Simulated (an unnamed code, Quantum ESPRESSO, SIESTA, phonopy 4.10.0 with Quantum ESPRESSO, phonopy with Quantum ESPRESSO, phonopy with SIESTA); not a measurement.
# Cs3SeI (Pm-3m): what a setting does to phonons from forces

Wanted: convergence of finite-displacement phonons of Cs3SeI (Pm-3m).

Main program and level: Quantum ESPRESSO 7.5; DFT LDA, scalar-relativistic, plane waves, JTH PAW pseudopotentials (first level).

The structure was built from a prototype and need not be the compound's stable phase.

## (1) The structure

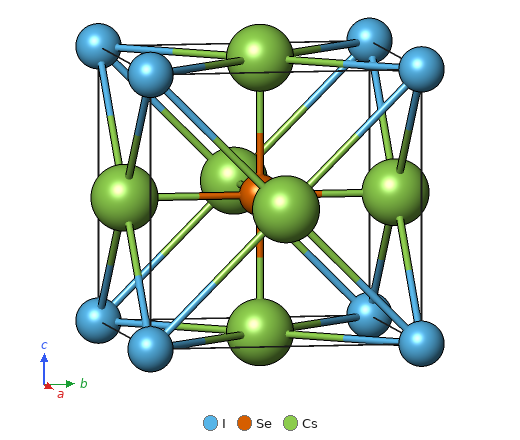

The starting structure, seen slightly off an axis (iodine blue, selenium orange, caesium green). Some periodic images of atoms are drawn too.

## (2) A probe with smearing

A cheap run with smearing and empty bands tells whether the crystal has a gap, which sets the smearing width and the k meshes later on.

This step: DFT LDA, scalar-relativistic, plane waves, PAW; PAW set soft_1 (unnamed code).

input.yaml

```yaml
crystal:
  lattice:
    - [6.935, 0.0, 0.0]
    - [0.0, 6.935, 0.0]
    - [0.0, 0.0, 6.935]
  atoms:
    - { symbol: I, position: [0.0, 0.0, 0.0] }
    - { symbol: Se, position: [0.5, 0.5, 0.5] }
    - { symbol: Cs, position: [0.5, 0.5, 0.0] }
    - { symbol: Cs, position: [0.5, 0.0, 0.5] }
    - { symbol: Cs, position: [0.0, 0.5, 0.5] }
kpoints:
  mp_grid: { grid: [4, 4, 4] }
hamiltonian:
  xc: lda
  pseudopotentials: { kind: paw, paw: { folder: soft_1 }, xc_functional: pbe }
scf:
  occupations: { method: gaussian, width: 0.1 }
output:
  forces: true
  stress: true
  eigenvalues: true
```

Run with:

```console
$ dft run input.yaml --threads 4 --pin off --max-ram 9216MiB --backend cpu --events-out ev --progress --plain --runs-dir out
```

Numbers of over 12 decimals in the logs are rounded to 6 here.

What it wrote:

```text
Engine: dft, aarch64-unknown-linux-gnu
Pseudopotentials: kind: paw
Pseudopotential: I, paw, valence charge 17, recommended cutoff 420 eV (normal), soft_1/I.paw
Pseudopotential: Se, paw, valence charge 16, recommended cutoff 420 eV (normal), soft_1/Se.paw
Pseudopotential: Cs, paw, valence charge 9, recommended cutoff 420 eV (normal), soft_1/Cs.paw
Functional definition: SPW92
  exchange = slater_x
  correlation = pw_c
Crystal: 5 atoms, lattice volume = 333.533 Å³
Basis set: ecut = 420 eV, 6619 PW (Γ)
Bands: 36, of which v1, the nominal top of the filled ones, is band 30 counted from 1 (29 counted from 0)
Symmetry: 48 space group operations
Space group: Pm-3m (ITA 221), of the structure as read, at distance tolerance 6.9e-5 Å
k-points: 10 of 64
Non-local potential: I, projectors of the file, l = 0: 2, l = 1: 2, l = 2: 2, l = 3: 1
Non-local potential: Se, projectors of the file, l = 0: 2, l = 1: 2, l = 2: 3, l = 3: 1
[...]
--- Forces (eV/Å), atoms counted from 1 ---
  atom   1  I     -0.00000000     0.00000000    -0.00000000
  atom   2  Se     0.00000000    -0.00000000     0.00000000
  atom   3  Cs     0.00000000     0.00000000     0.00000000
  atom   4  Cs     0.00000000    -0.00000000     0.00000000
  atom   5  Cs     0.00000000     0.00000000     0.00000000
  max |Σ_I F_I| component: 2.47e-29 eV/Å
--- Stress (GPa, compression-positive) ---
       -1.062460      -0.000000       0.000000
        0.000000      -1.062460       0.000000
       -0.000000       0.000000      -1.062460
  P = ⅓ Tr σ = -1.0625 GPa (-10.625 kbar)
--- Band table (eV; the first three rows and the last of 10) ---
  k-point 0: bands = [... 26 lower, 0.5385, 2.4530, 2.4530, 2.4530, 3.3491, 4.7659, 4.7659, 5.2871, ... 1 higher]
  k-point 1: bands = [... 26 lower, 0.5253, 1.9720, 2.4050, 2.4050, 3.7852, 4.9353, 5.0525, 5.4117, ... 1 higher]
  k-point 2: bands = [... 26 lower, 0.5123, 1.5861, 2.3609, 2.3609, 4.4917, 4.7800, 5.5294, 5.6005, ... 1 higher]
  k-point 9: bands = [... 26 lower, 0.4895, 1.4185, 1.4185, 1.4185, 5.1177, 5.3852, 5.3852, 5.3852, ... 1 higher]
[key lines of the parts left out:]
SCF converged after 10 iterations
Free energy (F): -29259.520879 eV
Fermi energy:    2.907242 eV
```

Run time: 6.1 s. Hardware: 4 threads of Arm Neoverse V1, shared host; peak memory 0.67 GiB; 18 s of CPU time.

Worked out from the results:

```
pressure          : -1.062 GPa
gap on the k-mesh : 0.8960 eV
volume per atom   : 66.71 Å³
```

A gap of 0.90 eV opens on this mesh, so the crystal is taken as an insulator; the start stands at -1.1 GPa.

## (3) Relaxing the cell, Quantum ESPRESSO LDA

A level has its own equilibrium cell, which is sought here; levels that aren't relaxed below take the first one's cell. Plane waves with JTH PAW potentials: the basis doesn't move with the atoms and converges with the cutoff.

This step: DFT LDA, scalar-relativistic, plane waves, JTH PAW pseudopotentials (Quantum ESPRESSO 7.5).

relax.py

```python
import os
import numpy as np
from ase.io import read, write
from ase.calculators.espresso import Espresso, EspressoProfile
from ase.constraints import FixSymmetry
from ase.optimize import BFGS
from ase.filters import FrechetCellFilter

def calculator(label):
    return Espresso(profile=EspressoProfile(command='mpirun -n 4 pw.x -nk 4', pseudo_dir=os.path.abspath('pseudo')), directory=label,
                    pseudopotentials={'I': 'I.upf', 'Se': 'Se.upf', 'Cs': 'Cs.upf'}, kpts=(4, 4, 4),
                    input_data=dict(ecutwfc=54.0, ecutrho=270.0, occupations='smearing', smearing='gaussian', degauss=0.002, conv_thr=1e-10,
                                    mixing_beta=0.7, electron_maxstep=200, tprnfor=True, tstress=True, disk_io='none'))

atoms = read('POSCAR')
atoms.set_constraint(FixSymmetry(atoms, symprec=1e-3))
atoms.calc = calculator('relax')
opt = BFGS(FrechetCellFilter(atoms), trajectory='relax.traj')
if not opt.run(fmax=0.002, steps=80):
    raise RuntimeError('relaxation not converged')
print('cell', atoms.cell.cellpar().round(4), 'volume per atom', round(atoms.get_volume() / len(atoms), 4))
```

POSCAR

```
I  Se Cs
 1.0000000000000000
     6.9349999999999996    0.0000000000000000    0.0000000000000000
     0.0000000000000000    6.9349999999999996    0.0000000000000000
     0.0000000000000000    0.0000000000000000    6.9349999999999996
 I   Se  Cs 
   1   1   3
Direct
  0.0000000000000000  0.0000000000000000  0.0000000000000000
  0.5000000000000000  0.5000000000000000  0.5000000000000000
  0.5000000000000000  0.5000000000000000  0.0000000000000000
  0.5000000000000000  0.0000000000000000  0.5000000000000000
  0.0000000000000000  0.5000000000000000  0.5000000000000000
```

Run with:

```console
$ python relax.py
```

What it wrote:

```text
[clock times left out]
Step          Energy          fmax
BFGS:    0   -23958.423789        0.454577
BFGS:    1   -23958.431924        0.444146
BFGS:    2   -23958.569341        0.060387
BFGS:    3   -23958.568592        0.012637
BFGS:    4   -23958.569122        0.000373
cell [ 6.6199  6.6199  6.6199 90.     90.     90.    ] volume per atom 58.0204
```

Step by step:

```
step  energy less that of the first step (eV)  volume (Å³)
   1                                   0.0000       333.53
   2                                  -0.0081       332.24
   3                                  -0.1456       294.67
   4                                  -0.1448       289.16
   5                                  -0.1453       290.10
```

```
conventional cell, symmetrised  before  after   change
                         a (Å)   6.935  6.620   -4.5 %
                         b (Å)   6.935  6.620   -4.5 %
                         c (Å)   6.935  6.620   -4.5 %
              volume (Å³/atom)   66.71  58.02  -13.0 %
```

The relaxed structure:

```
CELL_PARAMETERS angstrom
6.61988 0.00000 0.00000
0.00000 6.61988 0.00000
0.00000 0.00000 6.61988
ATOMIC_POSITIONS crystal
I 0.00000 0.00000 0.00000
Se 0.50000 0.50000 0.50000
Cs 0.50000 0.50000 0.00000
Cs 0.50000 0.00000 0.50000
Cs 0.00000 0.50000 0.50000
```

Worked out from the results:

* volume per atom: 58.02 Å³

The cutoff is raised for this step, since the stress converges more slowly than the forces and a low one would shrink the cell.

## (4) Forces on displaced atoms, Quantum ESPRESSO LDA (own cell)

At the zone centre all cells move alike, so single atoms of the unit cell are moved, by 0.02 Å along the few directions that symmetry leaves unlike. A plane-wave run of another program serves as the yardstick of the series.

forces.py

```python
import os
import numpy as np
from ase.io import read, write
from ase.calculators.espresso import Espresso, EspressoProfile
from glob import glob

def calculator(label):
    return Espresso(profile=EspressoProfile(command='mpirun -n 4 pw.x -nk 4', pseudo_dir=os.path.abspath('pseudo')), directory=label,
                    pseudopotentials={'I': 'I.upf', 'Se': 'Se.upf', 'Cs': 'Cs.upf'}, kpts=(4, 4, 4),
                    input_data=dict(ecutwfc=40.0, ecutrho=200.0, occupations='smearing', smearing='gaussian', degauss=0.002, conv_thr=1e-10,
                                    mixing_beta=0.7, electron_maxstep=200, tprnfor=True, tstress=False, disk_io='none'))

forces = []
for name in sorted(glob('POSCAR-*')):
    atoms = read(name, format='vasp')
    atoms.calc = calculator(name.replace('POSCAR', 'disp'))
    forces.append(atoms.get_forces())
    print(name, 'energy', round(atoms.get_potential_energy(), 6), 'eV  largest force', round(float(abs(forces[-1]).max()), 5), 'eV/A', flush=True)
np.save('forces.npy', np.array(forces))
```

POSCAR

```
I  Se Cs
 1.0000000000000000
     6.6198800999999978    0.0000000000000000    0.0000000000000000
     0.0000000000000000    6.6198800999999978    0.0000000000000000
     0.0000000000000000    0.0000000000000000    6.6198800999999978
 I   Se  Cs 
   1   1   3
Direct
  0.0000000000000000  0.0000000000000000  0.0000000000000000
  0.4999999999999999  0.4999999999999999  0.4999999999999999
  0.4999999999999999  0.4999999999999999  0.0000000000000000
  0.4999999999999999  0.0000000000000000  0.4999999999999999
  0.0000000000000000  0.4999999999999999  0.4999999999999999
```

displace.py

```python
import phonopy
from phonopy.interface.calculator import read_crystal_structure, write_supercells_with_displacements

cell, info = read_crystal_structure('POSCAR', interface_mode='vasp')
ph = phonopy.Phonopy(cell, supercell_matrix=[1, 1, 1], primitive_matrix='P')
ph.generate_displacements(distance=0.02)
write_supercells_with_displacements('vasp', ph.supercell, ph.supercells_with_displacements)
ph.save('phonopy_disp.yaml')
print(len(ph.supercells_with_displacements), 'displaced supercells of', len(ph.supercell), 'atoms')
```

Run with:

```console
$ python displace.py
$ python forces.py
```

What it wrote:

```text
POSCAR-001 energy -23958.420168 eV  largest force 0.0054 eV/A
POSCAR-002 energy -23958.419615 eV  largest force 0.05968 eV/A
POSCAR-003 energy -23958.419781 eV  largest force 0.05371 eV/A
```

The largest force components lie between 0.0054 and 0.060 eV/Å. The forces are taken at 40 Ry, well under the cutoff of the relaxation, so they carry a larger basis error.

## (5) Force constants by phonopy, Quantum ESPRESSO LDA (own cell)

Forces over shifts give the constants, symmetry fills in the rest, and the drift of the forces is removed so that the acoustic modes vanish at Γ.

phonons.py

```python
import numpy as np
import phonopy

ph = phonopy.load('phonopy_disp.yaml', produce_fc=False, is_nac=False)
f = np.load('forces.npy')
ph.forces = f - f.mean(axis=1, keepdims=True)
ph.produce_force_constants()
ph.symmetrize_force_constants()
ph.run_qpoints([[0, 0, 0]])
print('THz', np.round(ph.qpoints.frequencies[0], 3))
ph.set_irreps([0, 0, 0], degeneracy_tolerance=0.05)
ph.show_irreps()
```

Run with:

```console
$ python phonons.py
```

What it wrote:

```text
THz [-1.138 -1.138 -1.138 -0.891 -0.891 -0.891  0.     0.     0.     0.819
  0.819  0.819  3.833  3.833  3.833]

-------------------------------
  Irreducible representations
-------------------------------
q-point: [0. 0. 0.]
Point group: m-3m
Point group at q-point: m-3m

Original rotation matrices:

     1         2         3         4         5         6
 --------  --------  --------  --------  --------  --------
  1  0  0  -1  0  0   0 -1  0   0  1  0  -1  0  0   1  0  0
  0  1  0   0 -1  0   1  0  0  -1  0  0   0 -1  0   0  1  0
  0  0  1   0  0 -1   0  0  1   0  0 -1   0  0  1   0  0 -1

     7         8         9        10        11        12
 --------  --------  --------  --------  --------  --------
  0  1  0   0 -1  0   1  0  0  -1  0  0   0 -1  0   0  1  0
 -1  0  0   1  0  0   0 -1  0   0  1  0  -1  0  0   1  0  0
  0  0  1   0  0 -1   0  0 -1   0  0  1   0  0 -1   0  0  1

    13        14        15        16        17        18
 --------  --------  --------  --------  --------  --------
 -1  0  0   1  0  0   0  1  0   0 -1  0   0  0  1   0  0 -1
  0  1  0   0 -1  0   1  0  0  -1  0  0   1  0  0  -1  0  0
  0  0 -1   0  0  1   0  0 -1   0  0  1   0  1  0   0 -1  0

    19        20        21        22        23        24
 --------  --------  --------  --------  --------  --------
  0  0  1   0  0 -1   0  0  1   0  0 -1   0  0  1   0  0 -1
  0 -1  0   0  1  0  -1  0  0   1  0  0   0  1  0   0 -1  0
  1  0  0  -1  0  0   0 -1  0   0  1  0  -1  0  0   1  0  0

    25        26        27        28        29        30
 --------  --------  --------  --------  --------  --------
  0  0 -1   0  0  1   0  0 -1   0  0  1   0  0 -1   0  0  1
  1  0  0  -1  0  0   0 -1  0   0  1  0  -1  0  0   1  0  0
  0 -1  0   0  1  0  -1  0  0   1  0  0   0  1  0   0 -1  0

    31        32        33        34        35        36
 --------  --------  --------  --------  --------  --------
  0  0 -1   0  0  1   0  1  0   0 -1  0   1  0  0  -1  0  0
[...]
37        38        39        40        41        42
 --------  --------  --------  --------  --------  --------
[...]
43        44        45        46        47        48
 --------  --------  --------  --------  --------  --------
[...]
Transformation matrix:

 1.000  0.000  0.000
 0.000  1.000  0.000
 0.000  0.000  1.000

Rotation matrices after transformation matrix:

     E         i        C4        S4       C4^2       sgh
 --------  --------  --------  --------  --------  --------
[...]
C4        S4       C4^2       sgh       C2        sgd
 --------  --------  --------  --------  --------  --------
[...]
C4^2       sgh       C2        sgd       C3        S6
 --------  --------  --------  --------  --------  --------
[...]
C2        sgd       C3        S6        C4        S4
 --------  --------  --------  --------  --------  --------
[...]
C3        S6        C2        sgd       C3        S6
 --------  --------  --------  --------  --------  --------
[...]
C4        S4        C3        S6        C4        S4
 --------  --------  --------  --------  --------  --------
[...]
0  1  0   0 -1  0   0  0  1   0  0 -1   0  0  1   0  0 -1
  1  0  0  -1  0  0   1  0  0  -1  0  0   0 -1  0   0  1  0

    C3        S6        C2        sgd       C3        S6
 --------  --------  --------  --------  --------  --------
  0 -1  0   0  1  0  -1  0  0   1  0  0   0 -1  0   0  1  0
  0  0  1   0  0 -1   0  0  1   0  0 -1   0  0 -1   0  0  1
 -1  0  0   1  0  0   0  1  0   0 -1  0   1  0  0  -1  0  0

    C2        sgd       C3        S6        C4        S4
 --------  --------  --------  --------  --------  --------
 -1  0  0   1  0  0   0  1  0   0 -1  0   1  0  0  -1  0  0
  0  0 -1   0  0  1   0  0 -1   0  0  1   0  0 -1   0  0  1
  0 -1  0   0  1  0  -1  0  0   1  0  0   0  1  0   0 -1  0

Character table:

  1 (  -1.138): T1u
    ( 3,   0.0) ( 3, 180.0) ( 1,   0.0) ( 1, 180.0) ( 1, 180.0) ( 1,   0.0)
    ( 1,   0.0) ( 1, 180.0) ( 1, 180.0) ( 1,   0.0) ( 1, 180.0) ( 1,   0.0)
    ( 1, 180.0) ( 1,   0.0) ( 1, 180.0) ( 1,   0.0) ( 0,   0.0) ( 0,   0.0)
    ( 1, 180.0) ( 1,   0.0) ( 0,   0.0) ( 0,   0.0) ( 1,   0.0) ( 1, 180.0)
    ( 0,   0.0) ( 0,   0.0) ( 1, 180.0) ( 1,   0.0) ( 0,   0.0) ( 0,   0.0)
    ( 1,   0.0) ( 1, 180.0) ( 0,   0.0) ( 0,   0.0) ( 1,   0.0) ( 1, 180.0)
    ( 0,   0.0) ( 0,   0.0) ( 1, 180.0) ( 1,   0.0) ( 0,   0.0) ( 0,   0.0)
    ( 1, 180.0) ( 1,   0.0) ( 0,   0.0) ( 0,   0.0) ( 1,   0.0) ( 1, 180.0)

  4 (  -0.891): T2u
    ( 3,   0.0) ( 3, 180.0) ( 1, 180.0) ( 1,   0.0) ( 1, 180.0) ( 1,   0.0)
    ( 1, 180.0) ( 1,   0.0) ( 1, 180.0) ( 1,   0.0) ( 1,   0.0) ( 1, 180.0)
    ( 1, 180.0) ( 1,   0.0) ( 1,   0.0) ( 1, 180.0) ( 0,   0.0) ( 0,   0.0)
    ( 1,   0.0) ( 1, 180.0) ( 0,   0.0) ( 0,   0.0) ( 1, 180.0) ( 1,   0.0)
    ( 0,   0.0) ( 0,   0.0) ( 1,   0.0) ( 1, 180.0) ( 0,   0.0) ( 0,   0.0)
    ( 1, 180.0) ( 1,   0.0) ( 0,   0.0) ( 0,   0.0) ( 1, 180.0) ( 1,   0.0)
    ( 0,   0.0) ( 0,   0.0) ( 1,   0.0) ( 1, 180.0) ( 0,   0.0) ( 0,   0.0)
    ( 1,   0.0) ( 1, 180.0) ( 0,   0.0) ( 0,   0.0) ( 1, 180.0) ( 1,   0.0)

  7 (   0.000): T1u
[...]
10 (   0.819): T1u
[...]
13 (   3.833): T1u
    ( 3,   0.0) ( 3, 180.0) ( 1,   0.0) ( 1, 180.0) ( 1, 180.0) ( 1,   0.0)
    ( 1,   0.0) ( 1, 180.0) ( 1, 180.0) ( 1,   0.0) ( 1, 180.0) ( 1,   0.0)
    ( 1, 180.0) ( 1,   0.0) ( 1, 180.0) ( 1,   0.0) ( 0,   0.0) ( 0,   0.0)
    ( 1, 180.0) ( 1,   0.0) ( 0,   0.0) ( 0,   0.0) ( 1,   0.0) ( 1, 180.0)
    ( 0,   0.0) ( 0,   0.0) ( 1, 180.0) ( 1,   0.0) ( 0,   0.0) ( 0,   0.0)
    ( 1,   0.0) ( 1, 180.0) ( 0,   0.0) ( 0,   0.0) ( 1,   0.0) ( 1, 180.0)
    ( 0,   0.0) ( 0,   0.0) ( 1, 180.0) ( 1,   0.0) ( 0,   0.0) ( 0,   0.0)
    ( 1, 180.0) ( 1,   0.0) ( 0,   0.0) ( 0,   0.0) ( 1,   0.0) ( 1, 180.0)
```

Worked out from the results:

- highest optical zone-centre mode (no LO-TO term): 127.8 cm⁻¹
- lowest optical zone-centre mode: -37.97 cm⁻¹

No LO-TO term; unit eigenvectors of the mass-weighted matrix. Modes at Γ, with each element's share of the kinetic energy (negative means imaginary):

```
mode  frequency (cm⁻¹)  symmetry  I %  Se %  Cs %
   1             -38.0       T1u   47     4    49
   2             -38.0       T1u   47     4    49
   3             -38.0       T1u   47     4    49
   4             -29.7       T2u    0     0   100
   5             -29.7       T2u    0     0   100
   6             -29.7       T2u    0     0   100
   7               0.0       T1u   21    13    66
   8               0.0       T1u   21    13    66
   9               0.0       T1u   21    13    66
  10              27.3       T1u   32    30    38
  11              27.3       T1u   32    30    38
  12              27.3       T1u   32    30    38
  13             127.8       T1u    0    53    47
  14             127.8       T1u    0    53    47
  15             127.8       T1u    0    53    47
```

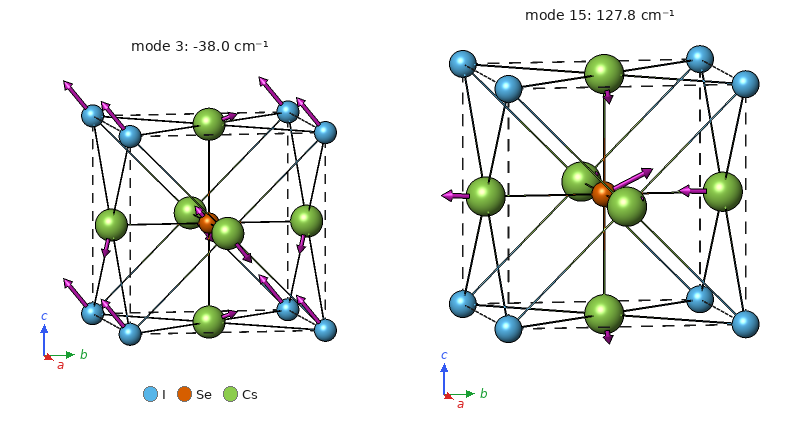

Displacement patterns of modes 3 and 15 at Γ; arrows are exaggerated. Some periodic images of atoms are drawn too.

The lowest optical mode at Γ is imaginary, 38i cm⁻¹.

## (6) Displaced cells, basis TZP

Each added shell lets the density follow the moving atom better, at a higher cost. Strictly confined atomic orbitals (TZP) keep the basis small; forces then carry an error of the basis and a ripple from the real-space grid.

This step: DFT LDA, numerical atomic orbitals (TZP), PseudoDojo norm-conserving pseudopotentials converted to PSML (SIESTA 5.4.2).

forces.py

```python
import os
import numpy as np
from ase.io import read, write
from ase.units import Rydberg
from ase.calculators.siesta import Siesta
from ase.calculators.siesta.parameters import Species
from glob import glob

def calculator(label):
    return Siesta(label='siesta', directory=label, command='mpirun -n 4 siesta < PREFIX.fdf > PREFIX.out', xc='PW92', basis_set='TZP',
                  energy_shift=0.01 * Rydberg, mesh_cutoff=800 * Rydberg, spin='non-polarized', pseudo_path=os.path.abspath('pseudo'), symlink_pseudos=True,
                  species=[Species(symbol=e, basis_set='TZP', pseudopotential=e + '.psml') for e in ['I', 'Se', 'Cs']],
                  fdf_arguments={'kgrid.MonkhorstPack': ['4 0 0 0.0', '0 4 0 0.0', '0 0 4 0.0'], 'SCF.DM.Tolerance': 1e-6, 'MaxSCFIterations': 200, 'SCF.MustConverge': True,
                                 'ElectronicTemperature': '0.01 eV', 'SCF.Mixer.Weight': 0.2, 'SCF.Mixer.History': 8, 'Diag.ParallelOverK': True,
                                 'Grid.CellSampling': ['0.5 0.5 0.0', '0.5 0.0 0.5', '0.0 0.5 0.5']})

forces = []
for name in sorted(glob('POSCAR-*')):
    atoms = read(name, format='vasp')
    atoms.calc = calculator(name.replace('POSCAR', 'disp'))
    forces.append(atoms.get_forces())
    print(name, 'energy', round(atoms.get_potential_energy(), 6), 'eV  largest force', round(float(abs(forces[-1]).max()), 5), 'eV/A', flush=True)
np.save('forces.npy', np.array(forces))
```

POSCAR is that of step 4.

displace.py is that of step 4.

Run with:

```console
$ python displace.py
$ python forces.py
```

What it wrote:

```text
POSCAR-001 energy -5565.372963 eV  largest force 0.00632 eV/A
POSCAR-002 energy -5565.372116 eV  largest force 0.08543 eV/A
POSCAR-003 energy -5565.372536 eV  largest force 0.07069 eV/A
```

The largest force components lie between 0.0063 and 0.085 eV/Å.

[end of part 1 of 3]

[Host names and launcher messages were left out of these logs when they were recorded.]

[Logs are printed without paths, hosts, clocks, repeated set-up lines and the standing remarks that a program may print on its own settings, such as how far it seeks lower states.]

[Hosts, paths, dates, database ids (printed as entryN), source tags and the programs' standing remarks are cut or masked in the printed files.]
